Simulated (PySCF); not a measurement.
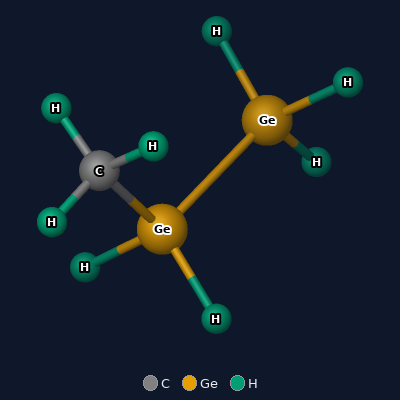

Geometry used (CH₈Ge₂, SMILES [CH3][GeH2][GeH3], singlet).

Vertical TDDFT excitations, B3LYP/def2-SVPD with PySCF, at a GFN2-xTB geometry (no frequency check), gas phase.

Where does it absorb, and how strongly?

Answer. The lowest singlet lies at 7.11 eV (175 nm, f = 0.024); the brightest of the first 8 is S2 at 7.37 eV (168 nm), f = 0.198, mainly HOMO → LUMO+1 (53 %). No singlet lies below 3.1 eV (beyond 400 nm), so at this level no vertical transition falls in the visible.


```tsv
state	E (eV)	λ (nm)	f	main character
S1	7.11	175	0.024	HOMO → LUMO (80 %)
S2	7.37	168	0.198	HOMO → LUMO+1 (53 %)
S3	7.48	166	0.187	HOMO → LUMO+2 (58 %)
S4	7.63	162	0.022	HOMO → LUMO+3 (87 %)
S5	7.78	159	0.146	HOMO−1 → LUMO (82 %)
S6	7.89	157	0.019	HOMO−2 → LUMO (91 %)
S7	7.95	156	0.104	HOMO−1 → LUMO+1 (93 %)
S8	8.03	154	0.042	HOMO−2 → LUMO+1 (90 %)
```

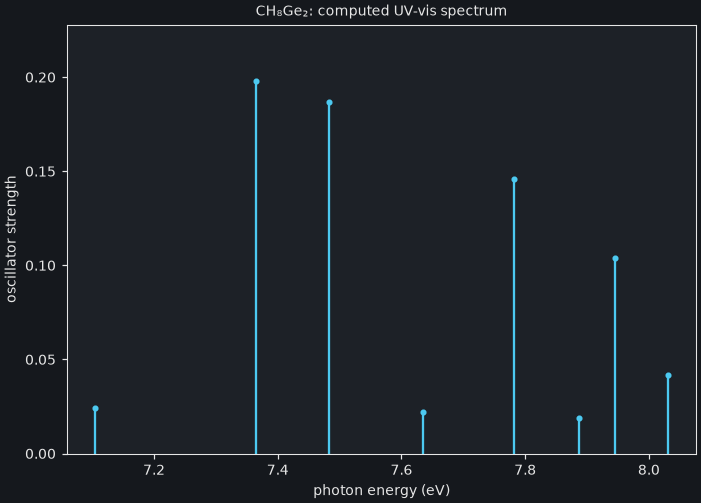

The lowest 8 singlet states are shown.

Caveats: states above the negative HOMO energy depend on the basis; the tight-binding geometry is rougher than a DFT one and adds to the error; core orbitals are frozen in the response.

Run time: the TDDFT B3LYP/def2-SVPD run behind this (11 atoms in its input) took 17 s of wall time on one thread (processor not recorded).
